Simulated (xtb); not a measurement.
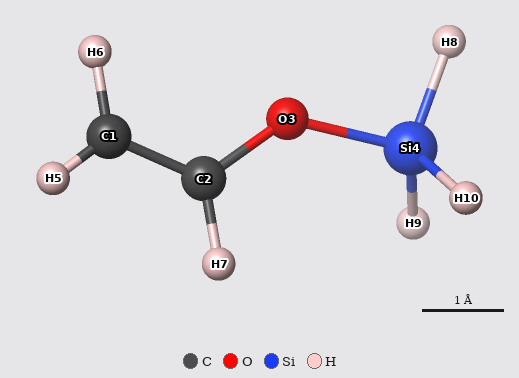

*The structure (ball-and-stick view, seen at a tilt; atoms are numbered from 1 in the order of the input).*

**Property calculation of C$_{2}$H$_{6}$OSi**

- system: C$_{2}$H$_{6}$OSi, SMILES C=CO[SiH3]
- method: GFN2-xTB, ALPB solvent ethylacetate (xtb 6.7.1)

## Input file (mol.json)
```
{"schema_name": "qcschema_molecule", "schema_version": 2, "symbols": ["C", "C", "O", "Si", "H", "H", "H", "H", "H", "H"], "geometry": [-2.1470747, 1.60153155, 3.19545129, -1.59620252, 0.85602893, 0.87602601, 0.63387083, -0.21450659, 0.28584942, 1.80906694, -1.27701266, -2.34836266, -3.66949476, 2.32437447, 3.55593733, -0.81786024, 1.37716437, 4.71574729, -2.9234271, 1.07393325, -0.67047672, 4.25626417, -2.11088833, -1.43083637, 1.95229307, 0.7417742, -4.23776753, 0.24245564, -3.32150358, -3.3637314], "molecular_charge": 0, "molecular_multiplicity": 1}
```

## File xcontrol
```
$scc
   guess=sad
$end
```

Hardware: 1 thread of Arm Neoverse V1, 24 GiB of memory available, shared host.

Launched with:
```bash
xtb mol.json --vfukui -I xcontrol --alpb ethylacetate --gfn 2 | tee xtb.out
```

## The program's output
```
* xtb version 6.7.1
########################################################################
[ERROR] Program stopped due to fatal error
-2- reading geometry input 'mol.json' failed
-1- JSON support not enabled
########################################################################
```

## What the run reported

| quantity | value |
| --- | --- |
| outcome | refused by the program |

Settings noted for this run: method = gfn2-xtb; task = vfukui; x = {"guess": "sad"}; geo = {"prev": 1, "stretch": [4, 0, 0.85]}; partner = stretched; sm = ALPB; solvent = ethylacetate. The program refused the input.

Timing: the xtb run behind this (10 atoms in its input) lasted 0.02 s of wall time on one thread of Arm Neoverse V1. The machine was shared with other jobs, which can slow a run.
